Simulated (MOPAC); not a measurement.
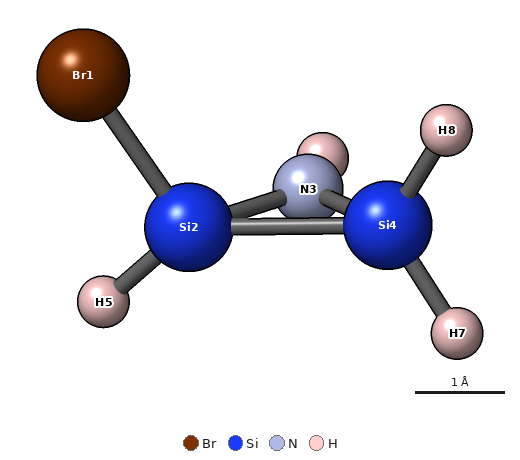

*The structure as given in the input (ball-and-stick view, seen at a tilt; atoms are numbered from 1 in the order of the input).*

Bond lengths as drawn: Br–Si 2.15 Å, H–N 0.91 Å, H–Si 1.46 Å, N–Si 1.73 to 1.76 Å and Si–Si 2.28 Å.

**Si2NH4Br: grid calculation (part 1 of 2)**

Si2NH4Br, SMILES Br[SiH]1N[SiH2]1, computed with PM7, closed shell, dispersion built in (MOPAC 23.2.5).

The geometry comes from this level: GFN2-xTB.

The input (input.mop):
```
PM7 STEP1=0.1 CHARGE=0 POINT1=5 GNORM=1 POINT2=3 STEP2=0.1 AUX(PRECISION=6) T=10M THREADS=1
BrH4NSi2 charge 0

Br    0.000000  0    0.000000  0    0.000000  0   0   0   0
Si    2.150000 -1    0.000000  0    0.000000  0   1   0   0
N     1.759364  1  111.031750  1    0.000000  0   2   1   0
Si    1.726746  1   81.855760  1  112.542650  1   3   2   1
H     1.457406  1  111.868060  1 -135.068170  1   2   3   4
H     0.908000 -1  137.383550  1  174.042860  1   3   4   2
H     1.458320  1  116.036670  1  -76.306270  1   4   3   6
H     1.459625  1  113.618640  1 -142.043510  1   4   7   3
```

Run as:
```bash
mopac input.mop
```

What the program printed:
```
MOPAC v23.2.5
PM7 CALCULATION RESULTS

 *  PM7        - The PM7 Hamiltonian to be used
 *
 *
 *
 *                 CHARGE ON SYSTEM = 0
 *
 *
 *
 *  STEP1      - FIRST STEP-SIZE IN GRID =   0.10
 *  STEP2      - SECOND STEP-SIZE IN GRID =   0.10
 *  POINT1     - NUMBER OF ROWS IN GRID =  5
 *  POINT2     - NUMBER OF COLUMNS IN GRID =  3
 *  THREADS=1  - MULTI-THREADING NOT USED
 *  GNORM      - EXIT WHEN GRADIENT NORM DROPS BELOW 1.000
 *  AUX        - OUTPUT AUXILIARY INFORMATION
PM7 STEP1=0.1 CHARGE=0 POINT1=5 GNORM=1 POINT2=3 STEP2=0.1 AUX(PRECISION=6) T=10M THREADS=1
 BrH4NSi2 charge 0

  ATOM    CHEMICAL      BOND LENGTH      BOND ANGLE     TWIST ANGLE
 NUMBER    SYMBOL       (ANGSTROMS)      (DEGREES)       (DEGREES)
   (I)                     NA:I           NB:NA:I       NC:NB:NA:I       NA    NB    NC
     1      Br          0.00000000       0.0000000       0.0000000        0     0     0
     2      Si          2.15000000  +    0.0000000       0.0000000        1     0     0
     3       N          1.75936400  *  111.0317500  *    0.0000000        2     1     0
     4      Si          1.72674600  *   81.8557600  *  112.5426500  *     3     2     1
     5       H          1.45740600  *  111.8680600  * -135.0681700  *     2     3     4
     6       H          0.90800000  +  137.3835500  *  174.0428600  *     3     4     2
     7       H          1.45832000  *  116.0366700  *  -76.3062700  *     4     3     6
     8       H          1.45962500  *  113.6186400  * -142.0435100  *     4     7     3

          CARTESIAN COORDINATES

    NO.       ATOM           X           Y           Z

     1        Br          0.0000      0.0000      0.0000
     2        Si          2.1500      0.0000      0.0000
     3         N          2.7814      1.6422      0.0000
     4        Si          3.3053      1.1787      1.5787
     5         H          2.4360     -0.6916     -1.2506
     6         H          2.7719      2.3957     -0.5065
     7         H          4.7422      0.9964      1.7486
     8         H          2.6536      1.7935      2.7310

           Empirical Formula: H4 N Br Si2  =     8 atoms

      MOLECULAR POINT GROUP   :   C1

      RHF CALCULATION, NO. OF DOUBLY OCCUPIED LEVELS = 12

          DIAGONAL MATRIX USED AS START HESSIAN

 CYCLE:     1 TIME:   0.008 TIME LEFT: 10.00M  GRAD.:    61.741 HEAT: -13.33421
 CYCLE:     2 TIME:   0.008 TIME LEFT: 10.00M  GRAD.:    34.409 HEAT: -20.01626
 CYCLE:     3 TIME:   0.004 TIME LEFT: 10.00M  GRAD.:    18.453 HEAT: -22.45843
 CYCLE:     4 TIME:   0.008 TIME LEFT: 10.00M  GRAD.:    13.310 HEAT: -23.25080
 CYCLE:     5 TIME:   0.004 TIME LEFT: 10.00M  GRAD.:     9.218 HEAT: -23.73897
 CYCLE:     6 TIME:   0.008 TIME LEFT: 10.00M  GRAD.:     4.332 HEAT: -23.86531
 CYCLE:     7 TIME:   0.004 TIME LEFT: 10.00M  GRAD.:     2.738 HEAT: -23.89807
 CYCLE:     8 TIME:   0.008 TIME LEFT: 10.00M  GRAD.:     2.943 HEAT: -23.91854
 CYCLE:     9 TIME:   0.004 TIME LEFT: 10.00M  GRAD.:     2.207 HEAT: -23.93389
 CYCLE:    10 TIME:   0.008 TIME LEFT: 10.00M  GRAD.:     0.696 HEAT: -23.94071

     GRADIENT =  0.69563 IS LESS THAN CUTOFF =  1.00000

 :         2.15000         0.90800           -23.940711         1   14
 RESTART FILE WRITTEN,      TIME LEFT: 10.00M  GRAD.:     6.781 HEAT: -27.01040
 RESTART FILE WRITTEN,      TIME LEFT: 10.00M  GRAD.:     2.080 HEAT: -27.05076
 RESTART FILE WRITTEN,      TIME LEFT: 10.00M  GRAD.:     0.624 HEAT: -27.05544

     GRADIENT =  0.62410 IS LESS THAN CUTOFF =  1.00000

 :         2.15000         1.00800           -27.055442         2   13
 RESTART FILE WRITTEN,      TIME LEFT: 10.00M  GRAD.:     5.444 HEAT: -24.16886
 RESTART FILE WRITTEN,      TIME LEFT: 10.00M  GRAD.:     0.725 HEAT: -24.20122

     GRADIENT =  0.72539 IS LESS THAN CUTOFF =  1.00000

 :         2.15000         1.10800           -24.201234         3   12
 RESTART FILE WRITTEN,      TIME LEFT: 10.00M  GRAD.:     6.165 HEAT: -23.59551
 RESTART FILE WRITTEN,      TIME LEFT: 10.00M  GRAD.:     3.169 HEAT: -23.68601
 RESTART FILE WRITTEN,      TIME LEFT: 10.00M  GRAD.:     2.722 HEAT: -23.71629
 RESTART FILE WRITTEN,      TIME LEFT: 10.00M  GRAD.:     2.467 HEAT: -23.74080
 RESTART FILE WRITTEN,      TIME LEFT: 10.00M  GRAD.:     1.864 HEAT: -23.76636
 RESTART FILE WRITTEN,      TIME LEFT: 10.00M  GRAD.:     1.090 HEAT: -23.77155
 RESTART FILE WRITTEN,      TIME LEFT: 10.00M  GRAD.:     1.050 HEAT: -23.77643
 RESTART FILE WRITTEN,      TIME LEFT: 10.00M  GRAD.:     1.314 HEAT: -23.78023
 RESTART FILE WRITTEN,      TIME LEFT: 10.00M  GRAD.:    10.002 HEAT: -23.87393
 RESTART FILE WRITTEN,      TIME LEFT: 10.00M  GRAD.:    14.280 HEAT: -23.99516
 RESTART FILE WRITTEN,      TIME LEFT: 10.00M  GRAD.:    15.271 HEAT: -24.40168
 RESTART FILE WRITTEN,      TIME LEFT: 10.00M  GRAD.:    14.521 HEAT: -24.89934
 RESTART FILE WRITTEN,      TIME LEFT: 10.00M  GRAD.:     6.518 HEAT: -25.18736
 RESTART FILE WRITTEN,      TIME LEFT: 10.00M  GRAD.:     4.786 HEAT: -25.27076
 RESTART FILE WRITTEN,      TIME LEFT: 10.00M  GRAD.:     5.922 HEAT: -25.34905
 RESTART FILE WRITTEN,      TIME LEFT: 10.00M  GRAD.:     5.428 HEAT: -25.43001
 RESTART FILE WRITTEN,      TIME LEFT: 10.00M  GRAD.:     2.424 HEAT: -25.47264
 RESTART FILE WRITTEN,      TIME LEFT: 10.00M  GRAD.:     1.447 HEAT: -25.48134
 RESTART FILE WRITTEN,      TIME LEFT: 10.00M  GRAD.:     0.455 HEAT: -25.48562

     GRADIENT =  0.45544 IS LESS THAN CUTOFF =  1.00000

 :         2.25000         1.10800           -25.485627         4   11
 RESTART FILE WRITTEN,      TIME LEFT: 10.00M  GRAD.:     6.215 HEAT: -27.12479
 RESTART FILE WRITTEN,      TIME LEFT: 10.00M  GRAD.:     1.026 HEAT: -27.33361
 RESTART FILE WRITTEN,      TIME LEFT: 10.00M  GRAD.:     0.364 HEAT: -27.33803

     GRADIENT =  0.36393 IS LESS THAN CUTOFF =  1.00000

 :         2.25000         1.00800           -27.338032         5   10
 RESTART FILE WRITTEN,      TIME LEFT: 10.00M  GRAD.:     6.959 HEAT: -23.24412
 RESTART FILE WRITTEN,      TIME LEFT: 10.00M  GRAD.:     1.895 HEAT: -23.51778
 RESTART FILE WRITTEN,      TIME LEFT: 10.00M  GRAD.:     0.806 HEAT: -23.53542

     GRADIENT =  0.80580 IS LESS THAN CUTOFF =  1.00000

 :         2.25000         0.90800           -23.535409         6    9
 RESTART FILE WRITTEN,      TIME LEFT: 10.00M  GRAD.:     5.415 HEAT: -19.84361
 RESTART FILE WRITTEN,      TIME LEFT: 10.00M  GRAD.:     1.371 HEAT: -19.99746
 RESTART FILE WRITTEN,      TIME LEFT: 10.00M  GRAD.:     0.658 HEAT: -20.00596

     GRADIENT =  0.65753 IS LESS THAN CUTOFF =  1.00000

 :         2.35000         0.90800           -20.005962         7    8
 RESTART FILE WRITTEN,      TIME LEFT: 10.00M  GRAD.:     6.448 HEAT: -23.49652
 RESTART FILE WRITTEN,      TIME LEFT: 10.00M  GRAD.:     2.728 HEAT: -23.70050
 RESTART FILE WRITTEN,      TIME LEFT: 10.00M  GRAD.:     2.063 HEAT: -23.71405
 RESTART FILE WRITTEN,      TIME LEFT: 10.00M  GRAD.:     0.678 HEAT: -23.72681

     GRADIENT =  0.67771 IS LESS THAN CUTOFF =  1.00000

 :         2.35000         1.00800           -23.726801         8    7
 RESTART FILE WRITTEN,      TIME LEFT: 10.00M  GRAD.:     5.296 HEAT: -21.56815
 RESTART FILE WRITTEN,      TIME LEFT:  9.99M  GRAD.:     1.920 HEAT: -21.79928
 RESTART FILE WRITTEN,      TIME LEFT:  9.99M  GRAD.:     0.528 HEAT: -21.80354

     GRADIENT =  0.52779 IS LESS THAN CUTOFF =  1.00000

 :         2.35000         1.10800           -21.803542         9    6
 RESTART FILE WRITTEN,      TIME LEFT:  9.99M  GRAD.:     4.520 HEAT: -16.06994
 RESTART FILE WRITTEN,      TIME LEFT:  9.99M  GRAD.:     1.072 HEAT: -16.18316
 RESTART FILE WRITTEN,      TIME LEFT:  9.99M  GRAD.:     0.662 HEAT: -16.19211

     GRADIENT =  0.66192 IS LESS THAN CUTOFF =  1.00000

 :         2.45000         1.10800           -16.192084        10    5
 RESTART FILE WRITTEN,      TIME LEFT:  9.99M  GRAD.:     5.836 HEAT: -17.98527
 RESTART FILE WRITTEN,      TIME LEFT:  9.99M  GRAD.:     2.057 HEAT: -18.18612
 RESTART FILE WRITTEN,      TIME LEFT:  9.99M  GRAD.:     0.592 HEAT: -18.19468

     GRADIENT =  0.59171 IS LESS THAN CUTOFF =  1.00000

 :         2.45000         1.00800           -18.194693        11    4
 RESTART FILE WRITTEN,      TIME LEFT:  9.99M  GRAD.:     6.470 HEAT: -14.29157
 RESTART FILE WRITTEN,      TIME LEFT:  9.99M  GRAD.:     1.319 HEAT: -14.50486
 RESTART FILE WRITTEN,      TIME LEFT:  9.99M  GRAD.:     0.575 HEAT: -14.53258

     GRADIENT =  0.57504 IS LESS THAN CUTOFF =  1.00000

 :         2.45000         0.90800           -14.532564        12    3
 RESTART FILE WRITTEN,      TIME LEFT:  9.99M  GRAD.:     4.417 HEAT: -7.794602
 RESTART FILE WRITTEN,      TIME LEFT:  9.99M  GRAD.:     2.385 HEAT: -7.924490
 RESTART FILE WRITTEN,      TIME LEFT:  9.99M  GRAD.:     0.996 HEAT: -7.933124

     GRADIENT =  0.99577 IS LESS THAN CUTOFF =  1.00000

 :         2.55000         0.90800            -7.933159        13    2
 RESTART FILE WRITTEN,      TIME LEFT:  9.99M  GRAD.:     7.176 HEAT: -11.34339
 RESTART FILE WRITTEN,      TIME LEFT:  9.99M  GRAD.:     1.039 HEAT: -11.49523
 RESTART FILE WRITTEN,      TIME LEFT:  9.99M  GRAD.:     2.822 HEAT: -11.51722
 RESTART FILE WRITTEN,      TIME LEFT:  9.99M  GRAD.:     1.103 HEAT: -11.52564
 RESTART FILE WRITTEN,      TIME LEFT:  9.99M  GRAD.:     0.139 HEAT: -11.52759

     GRADIENT =  0.13943 IS LESS THAN CUTOFF =  1.00000

 :         2.55000         1.00800           -11.527594        14    1
 RESTART FILE WRITTEN,      TIME LEFT:  9.99M  GRAD.:     5.446 HEAT: -9.244981
 RESTART FILE WRITTEN,      TIME LEFT:  9.99M  GRAD.:     1.141 HEAT: -9.392279
 RESTART FILE WRITTEN,      TIME LEFT:  9.99M  GRAD.:     3.711 HEAT: -9.398478
 RESTART FILE WRITTEN,      TIME LEFT:  9.99M  GRAD.:     0.520 HEAT: -9.443914

     GRADIENT =  0.51995 IS LESS THAN CUTOFF =  1.00000

 :         2.55000         1.10800            -9.443972        15    0

       FIRST VARIABLE   SECOND VARIABLE FUNCTION
 :         2.15000         0.90800      -23.940711
 PM7 STEP1=0.1 CHARGE=0 POINT1=5 GNORM=1 POINT2=3 STEP2=0.1 AUX(PRECISION=6) T=10M THREADS=1
 BrH4NSi2 charge 0

 Br     0.00000000 +0    0.0000000 +0    0.0000000 +0     0     0     0
 Si     2.15000000 -1    0.0000000 +0    0.0000000 +0     1     0     0
  N     1.76079574 +1  118.6421046 +1    0.0000000 +0     2     1     0
 Si     1.76709716 +1   74.4999431 +1  108.4495149 +1     3     2     1
  H     1.46312947 +1  119.3166210 +1 -112.5520096 +1     2     3     4
  H     0.90800000 -1  144.4579653 +1  171.6838240 +1     3     4     2
  H     1.46058416 +1  118.2281248 +1  -76.0941216 +1     4     3     6
  H     1.46103958 +1  109.3133299 +1 -141.3614936 +1     4     7     3

       FIRST VARIABLE   SECOND VARIABLE FUNCTION
 :         2.15000         1.00800      -27.055442
 PM7 STEP1=0.1 CHARGE=0 POINT1=5 GNORM=1 POINT2=3 STEP2=0.1 AUX(PRECISION=6) T=10M THREADS=1
 BrH4NSi2 charge 0

 Br     0.00000000 +0    0.0000000 +0    0.0000000 +0     0     0     0
 Si     2.15000000 -1    0.0000000 +0    0.0000000 +0     1     0     0
  N     1.75292382 +1  118.9504336 +1    0.0000000 +0     2     1     0
 Si     1.76045549 +1   75.0032514 +1  108.0812087 +1     3     2     1
  H     1.46282297 +1  119.5660818 +1 -112.9055972 +1     2     3     4
  H     1.00800000 -1  144.2939372 +1  171.5862557 +1     3     4     2
  H     1.46043387 +1  118.0939658 +1  -76.1341555 +1     4     3     6
  H     1.46083772 +1  109.5157052 +1 -141.4147997 +1     4     7     3

       FIRST VARIABLE   SECOND VARIABLE FUNCTION
 :         2.15000         1.10800      -24.201234
 PM7 STEP1=0.1 CHARGE=0 POINT1=5 GNORM=1 POINT2=3 STEP2=0.1 AUX(PRECISION=6) T=10M THREADS=1
 BrH4NSi2 charge 0
```

Cost: the MOPAC run behind this (8 atoms in its input) took 0.53 s (wall time) on one thread of Arm Neoverse N1. The host was shared with other jobs, which can slow a run.
